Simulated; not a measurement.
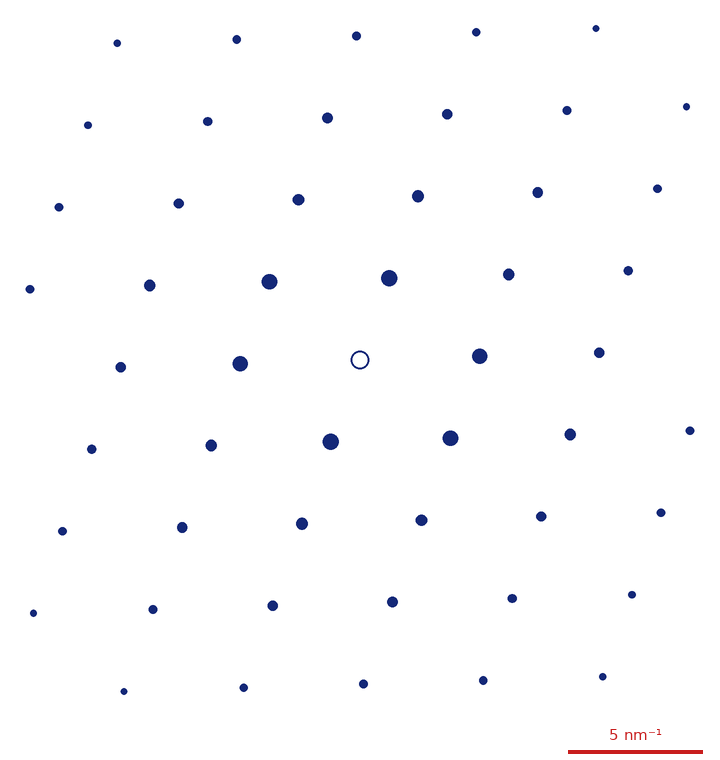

Computed electron diffraction pattern, 80 kV, single scattering only, B = 0.3 Å².

Phase: CmC, space group P-6m2 (No. 187), a = 3.54 Å, c = 3.24 Å (hexagonal axes). Structure: the geometry relaxed at fixed volume with DFT PBE+U, scalar-relativistic, plane waves, PAW; the starting structure was generated, so it need not be a known form of this composition.

```cif
data_structure
_symmetry_space_group_name_H-M 'P-6m2'
_symmetry_Int_Tables_number 187
_cell_length_a 3.5415
_cell_length_b 3.5415
_cell_length_c 3.2394
_cell_angle_alpha 90.000
_cell_angle_beta 90.000
_cell_angle_gamma 120.000
_cell_volume 35.19
loop_
_atom_site_label
_atom_site_type_symbol
_atom_site_symmetry_multiplicity
_atom_site_Wyckoff_symbol
_atom_site_fract_x
_atom_site_fract_y
_atom_site_fract_z
_atom_site_occupancy
Cm1 Cm 1 a 0.00000 0.00000 0.00000 1
C1 C 1 f 0.66667 0.33333 0.50000 1
```

Q: Measure the pattern against the scale bar and name the zone.

A: The spots form a centred rectangular net whose two shortest vectors correspond to d = 3.07 Å and 2.23 Å, 68.7° apart. They index as 0 1 0 and 1 0 -1, so the zone axis is ±[101] (or an equivalent direction of <101>).

Cost: the PBE+U fixed-volume relaxation behind this (2 atoms in its input) took 18 s of wall time on 2 threads of Arm Neoverse V2. Launch command: `dft run input.yaml --threads 2 --pin off --max-ram 3072MiB --backend cpu --events-out ev --progress --plain --runs-dir out`. The host was shared, so the time is rough. The program was a development build.
